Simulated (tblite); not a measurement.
## Saddle-point search, with input and output: C3H11NOSi2

C3H11NOSi2, computed with GFN2-xTB saddle search (eigenvector following) and harmonic vibrations, gas phase (tblite 0.8.0).

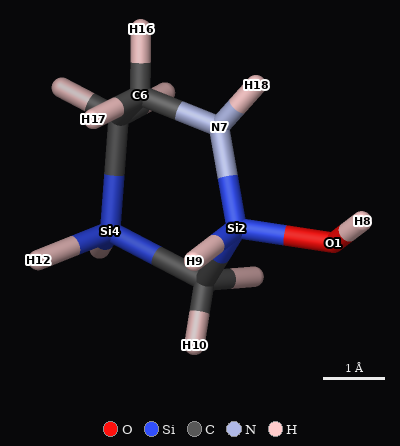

The input geometry (stick view, seen at a tilt; atoms are numbered from 1 in the order of the input).

## The input
```
{"job": {"xc": "GFN2-xTB", "basis": "xTB", "kind": "saddle"}, "charge": 0, "multiplicity": 1}
O      2.845320     0.774845    -0.427535
Si     1.443420     0.500922     0.357716
C      1.053368    -1.341584     0.185141
Si    -0.810881    -1.621110     0.353295
C     -1.718247    -0.197778    -0.526514
C     -1.212849     1.175663    -0.083465
N      0.181283     1.358332    -0.425987
H      3.224649     1.647405    -0.450702
H      1.594598     0.891497     1.771533
H      1.595384    -1.924146     0.925896
H      1.397152    -1.685541    -0.788402
H     -1.202395    -1.609230     1.772040
H     -1.225300    -2.899700    -0.245832
H     -1.585808    -0.276248    -1.605868
H     -2.790366    -0.248538    -0.332929
H     -1.803425     1.959597    -0.567858
H     -1.358759     1.277840     1.001116
H      0.372856     2.217773    -0.911646
```

The first line tells a small driver script what to run in tblite; the rest is the geometry in Å.

Launched with:
```bash
OMP_NUM_THREADS=1 python <driver script> task.json out
```

## Log
```
step      E/eV     max force
  0    -613.28500   0.0520
  1    -613.28283   0.4450
  2    -613.28571   0.1346
  3    -613.28502   0.0414
  4    -613.28506   0.0657
  5    -613.28548   0.0761
  6    -613.28586   0.0115
  7    -613.28595   0.0057
  8    -613.28595   0.0000
lowest wavenumbers (cm-1): -286.0 83.8 115.8 190.1 217.1 228.0
```

## Trajectory as extended XYZ (Å, eV, eV/Å), 9 frames, from step=0 to step=8
```
18
Properties=species:S:1:pos:R:3:forces:R:3 step=0 energy=-613.28500
O     2.8453    0.7748   -0.4275   -0.0030  -0.0110   0.0030
Si    1.4434    0.5009    0.3577    0.0160  -0.0090   0.0050
C     1.0534   -1.3416    0.1851   -0.0010  -0.0010  -0.0020
Si   -0.8109   -1.6211    0.3533    0.0000   0.0000   0.0040
C    -1.7182   -0.1978   -0.5265    0.0010   0.0000  -0.0040
C    -1.2128    1.1757   -0.0835    0.0010  -0.0070   0.0050
N     0.1813    1.3583   -0.4260   -0.0020   0.0500  -0.0140
H     3.2246    1.6474   -0.4507   -0.0030   0.0060  -0.0030
H     1.5946    0.8915    1.7715    0.0040   0.0020   0.0000
H     1.5954   -1.9241    0.9259    0.0010  -0.0030  -0.0030
H     1.3972   -1.6855   -0.7884   -0.0110  -0.0080  -0.0050
H    -1.2024   -1.6092    1.7720    0.0010   0.0090   0.0050
H    -1.2253   -2.8997   -0.2458   -0.0020   0.0020   0.0030
H    -1.5858   -0.2762   -1.6059   -0.0010  -0.0140  -0.0070
H    -2.7904   -0.2485   -0.3329    0.0040  -0.0060  -0.0050
H    -1.8034    1.9596   -0.5679    0.0030  -0.0040  -0.0100
H    -1.3588    1.2778    1.0011   -0.0030  -0.0010   0.0010
H     0.3729    2.2178   -0.9116   -0.0070  -0.0060   0.0290
18
Properties=species:S:1:pos:R:3:forces:R:3 step=1 energy=-613.28283
O     2.8391    0.7817   -0.4354    0.0020   0.0100   0.0050
Si    1.4454    0.5017    0.3630    0.0140  -0.0180   0.0020
C     1.0540   -1.3417    0.1834    0.0020  -0.0040   0.0000
Si   -0.8112   -1.6160    0.3537   -0.0020  -0.0030   0.0020
C    -1.7122   -0.1936   -0.5343   -0.0010   0.0030  -0.0040
C    -1.2165    1.1771   -0.0661    0.0020  -0.0190   0.0010
N     0.1785    1.3787   -0.3849    0.0550   0.3800  -0.2250
H     3.2252    1.6521   -0.4343   -0.0080  -0.0120  -0.0040
H     1.6044    0.8853    1.7771   -0.0020   0.0010  -0.0050
H     1.5954   -1.9299    0.9203    0.0000  -0.0020  -0.0020
H     1.3930   -1.6841   -0.7926   -0.0050  -0.0030  -0.0030
H    -1.2033   -1.5902    1.7720    0.0010   0.0040   0.0010
H    -1.2295   -2.8976   -0.2364    0.0000   0.0020   0.0020
H    -1.5619   -0.2631   -1.6123   -0.0020  -0.0060   0.0030
H    -2.7871   -0.2507   -0.3588    0.0070  -0.0020  -0.0040
H    -1.8088    1.9677   -0.5370    0.0020  -0.0040  -0.0050
H    -1.3659    1.2562    1.0193    0.0060   0.0010  -0.0100
H     0.3615    2.1665   -0.9968   -0.0700  -0.3280   0.2480
18
Properties=species:S:1:pos:R:3:forces:R:3 step=2 energy=-613.28571
O     2.8400    0.7776   -0.4360    0.0000  -0.0050   0.0020
Si    1.4436    0.4983    0.3573    0.0000   0.0030   0.0000
C     1.0509   -1.3436    0.1767   -0.0010  -0.0010  -0.0030
Si   -0.8124   -1.6161    0.3627   -0.0020  -0.0020   0.0030
C    -1.7085   -0.2000   -0.5391   -0.0030  -0.0020  -0.0040
C    -1.2169    1.1728   -0.0772    0.0010   0.0000  -0.0020
N     0.1785    1.3723   -0.4029   -0.0200  -0.1100   0.0750
H     3.2224    1.6491   -0.4456   -0.0020   0.0020  -0.0050
H     1.6052    0.8786    1.7727    0.0020  -0.0010   0.0000
H     1.5998   -1.9316    0.9082    0.0000   0.0010  -0.0040
H     1.3813   -1.6843   -0.8029   -0.0050  -0.0010   0.0000
H    -1.1975   -1.5710    1.7828    0.0030   0.0010  -0.0040
H    -1.2370   -2.9036   -0.2095    0.0010   0.0040   0.0040
H    -1.5498   -0.2759   -1.6155   -0.0030  -0.0060   0.0070
H    -2.7848   -0.2559   -0.3714    0.0090  -0.0010  -0.0020
H    -1.8091    1.9585   -0.5564    0.0020  -0.0030  -0.0100
H    -1.3714    1.2601    1.0074   -0.0030   0.0020  -0.0040
H     0.3656    2.2147   -0.9111    0.0230   0.1200  -0.0530
18
Properties=species:S:1:pos:R:3:forces:R:3 step=3 energy=-613.28502
O     2.8447    0.7766   -0.4277   -0.0010  -0.0050   0.0010
Si    1.4439    0.5004    0.3588    0.0080  -0.0050   0.0020
C     1.0533   -1.3421    0.1824   -0.0010  -0.0010  -0.0020
Si   -0.8107   -1.6196    0.3554    0.0000   0.0000   0.0030
C    -1.7162   -0.1977   -0.5283    0.0010  -0.0010  -0.0030
C    -1.2138    1.1760   -0.0813    0.0010  -0.0050   0.0020
N     0.1810    1.3641   -0.4162    0.0010   0.0390  -0.0140
H     3.2249    1.6491   -0.4439   -0.0030   0.0020  -0.0040
H     1.5965    0.8879    1.7732    0.0030   0.0000  -0.0010
H     1.5972   -1.9271    0.9198    0.0010  -0.0020  -0.0030
H     1.3925   -1.6849   -0.7933   -0.0070  -0.0040  -0.0030
H    -1.2001   -1.6015    1.7746    0.0010   0.0070   0.0030
H    -1.2277   -2.8993   -0.2396   -0.0020   0.0010   0.0050
H    -1.5804   -0.2767   -1.6073    0.0020  -0.0080  -0.0040
H    -2.7889   -0.2499   -0.3384    0.0020  -0.0030  -0.0050
H    -1.8042    1.9600   -0.5657    0.0020  -0.0030  -0.0070
H    -1.3630    1.2748    1.0030   -0.0020  -0.0010  -0.0010
H     0.3709    2.2099   -0.9254   -0.0050  -0.0110   0.0300
18
Properties=species:S:1:pos:R:3:forces:R:3 step=4 energy=-613.28506
O     2.8433    0.7798   -0.4271    0.0010   0.0010   0.0010
Si    1.4439    0.4993    0.3605    0.0040  -0.0040   0.0000
C     1.0533   -1.3430    0.1772    0.0000  -0.0020  -0.0010
Si   -0.8103   -1.6174    0.3590   -0.0010  -0.0010   0.0020
C    -1.7131   -0.1977   -0.5309    0.0010  -0.0010  -0.0020
C    -1.2153    1.1765   -0.0786    0.0010  -0.0050   0.0000
N     0.1805    1.3713   -0.4028    0.0060   0.0600  -0.0260
H     3.2249    1.6518   -0.4338   -0.0040  -0.0030  -0.0040
H     1.5973    0.8810    1.7762    0.0010  -0.0010  -0.0010
H     1.6006   -1.9324    0.9087    0.0000   0.0000  -0.0030
H     1.3857   -1.6821   -0.8023   -0.0040  -0.0010  -0.0010
H    -1.1953   -1.5885    1.7792    0.0010   0.0050   0.0010
H    -1.2321   -2.8997   -0.2268   -0.0010   0.0010   0.0050
H    -1.5706   -0.2766   -1.6092    0.0020  -0.0040  -0.0010
H    -2.7869   -0.2518   -0.3477    0.0030  -0.0020  -0.0040
H    -1.8054    1.9607   -0.5629    0.0010  -0.0020  -0.0040
H    -1.3691    1.2711    1.0053   -0.0010   0.0000  -0.0020
H     0.3687    2.1978   -0.9441   -0.0090  -0.0400   0.0420
18
Properties=species:S:1:pos:R:3:forces:R:3 step=5 energy=-613.28548
O     2.8410    0.7834   -0.4266    0.0000   0.0010   0.0000
Si    1.4436    0.4972    0.3628    0.0010  -0.0030  -0.0010
C     1.0531   -1.3447    0.1699    0.0010  -0.0030  -0.0010
Si   -0.8097   -1.6144    0.3644   -0.0010  -0.0020   0.0020
C    -1.7081   -0.1980   -0.5350   -0.0010   0.0000  -0.0020
C    -1.2175    1.1771   -0.0754    0.0020  -0.0050   0.0000
N     0.1798    1.3817   -0.3843    0.0070   0.0700  -0.0290
H     3.2230    1.6552   -0.4244   -0.0030  -0.0030  -0.0040
H     1.5979    0.8703    1.7803    0.0000  -0.0010  -0.0020
H     1.6054   -1.9396    0.8932   -0.0020   0.0010  -0.0040
H     1.3763   -1.6782   -0.8147   -0.0030   0.0010   0.0030
H    -1.1883   -1.5698    1.7860    0.0010   0.0020  -0.0030
H    -1.2387   -2.9009   -0.2070    0.0000   0.0020   0.0040
H    -1.5549   -0.2765   -1.6119    0.0020  -0.0010   0.0020
H    -2.7835   -0.2545   -0.3624    0.0040   0.0000  -0.0040
H    -1.8071    1.9611   -0.5608    0.0010  -0.0010  -0.0020
H    -1.3787    1.2668    1.0076    0.0000  -0.0010  -0.0040
H     0.3664    2.1839   -0.9616   -0.0110  -0.0580   0.0430
18
Properties=species:S:1:pos:R:3:forces:R:3 step=6 energy=-613.28586
O     2.8389    0.7823   -0.4282    0.0010   0.0020   0.0000
Si    1.4435    0.4949    0.3643    0.0000   0.0000   0.0000
C     1.0519   -1.3461    0.1665    0.0000  -0.0010   0.0000
Si   -0.8100   -1.6134    0.3693   -0.0010   0.0000   0.0010
C    -1.7035   -0.1998   -0.5387    0.0000   0.0000  -0.0010
C    -1.2192    1.1766   -0.0765    0.0010   0.0000   0.0000
N     0.1796    1.3855   -0.3758    0.0000   0.0100  -0.0040
H     3.2164    1.6561   -0.4338   -0.0020  -0.0020  -0.0010
H     1.6028    0.8623    1.7827    0.0010  -0.0010  -0.0010
H     1.6078   -1.9434    0.8849   -0.0010   0.0000  -0.0010
H     1.3694   -1.6765   -0.8209   -0.0010   0.0000   0.0010
H    -1.1853   -1.5577    1.7911    0.0000   0.0010  -0.0010
H    -1.2431   -2.9028   -0.1917    0.0000   0.0010   0.0020
H    -1.5408   -0.2795   -1.6142    0.0020   0.0000   0.0010
H    -2.7802   -0.2576   -0.3755    0.0020   0.0000  -0.0020
H    -1.8071    1.9585   -0.5672    0.0000   0.0000   0.0000
H    -1.3889    1.2668    1.0052    0.0000  -0.0010  -0.0010
H     0.3680    2.1937   -0.9415   -0.0020  -0.0080   0.0080
18
Properties=species:S:1:pos:R:3:forces:R:3 step=7 energy=-613.28595
O     2.8360    0.7816   -0.4327    0.0000   0.0010   0.0000
Si    1.4438    0.4939    0.3653    0.0000   0.0010  -0.0010
C     1.0510   -1.3468    0.1662    0.0000   0.0000   0.0000
Si   -0.8108   -1.6123    0.3717   -0.0010   0.0000   0.0000
C    -1.6997   -0.2003   -0.5431   -0.0010   0.0000  -0.0020
C    -1.2207    1.1758   -0.0743    0.0010  -0.0010   0.0000
N     0.1787    1.3895   -0.3667   -0.0010  -0.0040   0.0040
H     3.2114    1.6562   -0.4429   -0.0010  -0.0010   0.0000
H     1.6094    0.8582    1.7837    0.0000   0.0000  -0.0010
H     1.6077   -1.9450    0.8830    0.0000   0.0000   0.0000
H     1.3664   -1.6766   -0.8221    0.0000   0.0000   0.0000
H    -1.1861   -1.5483    1.7931    0.0000   0.0000  -0.0010
H    -1.2460   -2.9040   -0.1823    0.0000   0.0010   0.0000
H    -1.5267   -0.2782   -1.6172   -0.0010   0.0000   0.0040
H    -2.7778   -0.2598   -0.3899    0.0040   0.0000  -0.0010
H    -1.8084    1.9581   -0.5646    0.0000   0.0000   0.0000
H    -1.3950    1.2619    1.0070    0.0000   0.0000  -0.0010
H     0.3669    2.1961   -0.9341    0.0010   0.0020  -0.0020
18
Properties=species:S:1:pos:R:3:forces:R:3 step=8 energy=-613.28595
O     2.8360    0.7816   -0.4327    0.0000   0.0000   0.0000
Si    1.4438    0.4938    0.3653    0.0000   0.0000   0.0000
C     1.0509   -1.3469    0.1660    0.0000   0.0000   0.0000
Si   -0.8108   -1.6122    0.3719    0.0000   0.0000   0.0000
C    -1.6995   -0.2004   -0.5432    0.0000   0.0000   0.0000
C    -1.2208    1.1757   -0.0744    0.0000   0.0000   0.0000
N     0.1786    1.3894   -0.3665    0.0000   0.0000   0.0000
H     3.2111    1.6563   -0.4431    0.0000   0.0000   0.0000
H     1.6095    0.8578    1.7838    0.0000   0.0000   0.0000
H     1.6079   -1.9452    0.8826    0.0000   0.0000   0.0000
H     1.3660   -1.6765   -0.8224    0.0000   0.0000   0.0000
H    -1.1859   -1.5479    1.7933    0.0000   0.0000   0.0000
H    -1.2462   -2.9040   -0.1817    0.0000   0.0000   0.0000
H    -1.5263   -0.2784   -1.6171    0.0000   0.0000   0.0000
H    -2.7775   -0.2599   -0.3902    0.0000   0.0000   0.0000
H    -1.8083    1.9579   -0.5651    0.0000   0.0000   0.0000
H    -1.3955    1.2620    1.0067    0.0000   0.0000   0.0000
H     0.3670    2.1967   -0.9331    0.0000   0.0000   0.0000
```

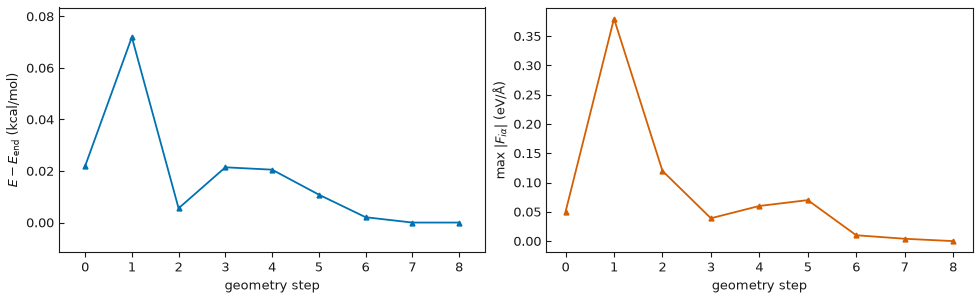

Progress of the saddle-point search, step by step (steps are counted from 0).

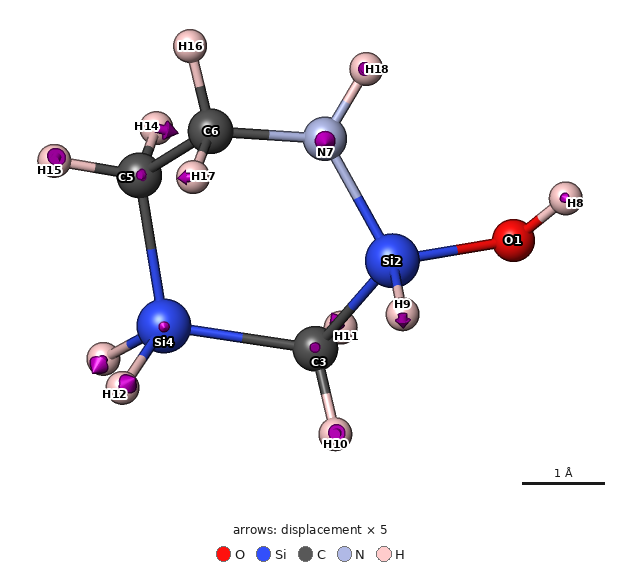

The starting structure with the displacements as pink arrows, magnified 5 times (ball-and-stick view, seen at a tilt). The two geometries are laid on each other by the best rigid fit. The largest moves after the best rigid fit, 0.068 Å, are those of N7 and H13. By element the largest moves are H 0.068 Å, N 0.067 Å, C 0.025 Å, Si 0.021 Å, O 0.013 Å. The energy falls by 0.02 kcal/mol in 8 geometry steps. The largest force component goes from 0.05 to under 0.0001 eV/Å. (Atoms are counted from 1 in the order of the input.)

## Key numbers

```tsv
quantity	value
outcome	converged
total energy	−613.2860 eV
point group	C1
hardware	1 CPU thread, shared host
wall time	5 s
peak memory	0.2 GiB
```

Hardware used: one thread of Intel Xeon Platinum 8488C. The machine was shared with other jobs.
